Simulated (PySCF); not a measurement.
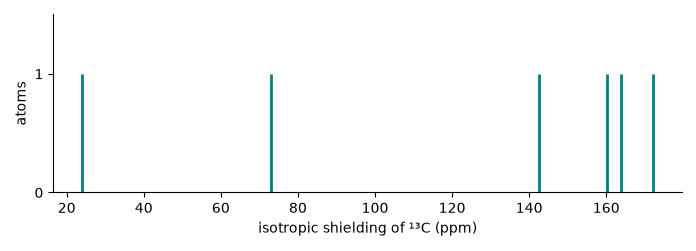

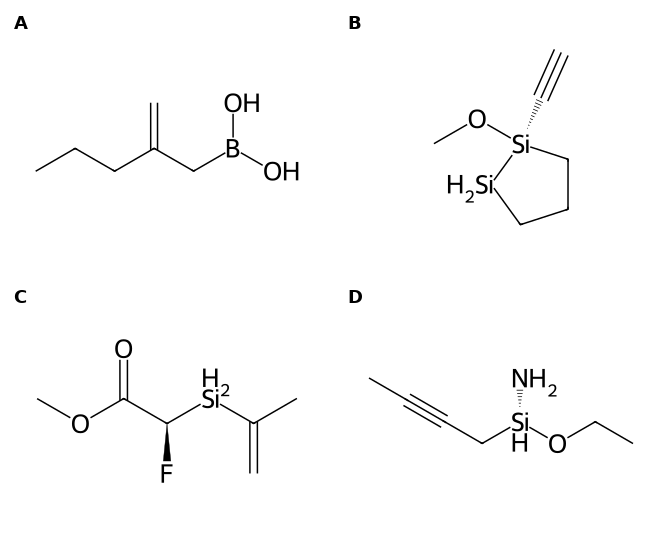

The sticks are computed shieldings of one of the molecules, for one fixed geometry (GFN2-xTB) with near-equal lines merged to their mean. Low shielding means a high chemical shift. Method: GIAO PBE0/pcSseg-1 NMR shielding, non-relativistic, gas phase (PySCF 2.14.0).

### Match the spectrum to a structure.

A, `C=C(CCC)CB(O)O`. Its 6 C atoms give lines at 23.9, 72.9, 142.7, 160.2, 163.9, 172.2 ppm.

The geometry is semi-empirical. Around B, Si such bond lengths and angles can be off by a tenth of an ångström or more and by several degrees, and values that hang on the shape move with them.

Cost: 4 timed runs behind this (PBE0/pcSseg-1 NMR shielding; inputs of 21 to 22 atoms) needed 94 to 97 s of wall time each, on one thread of Arm Neoverse N1. The hosts were shared with other jobs, which can slow a run.
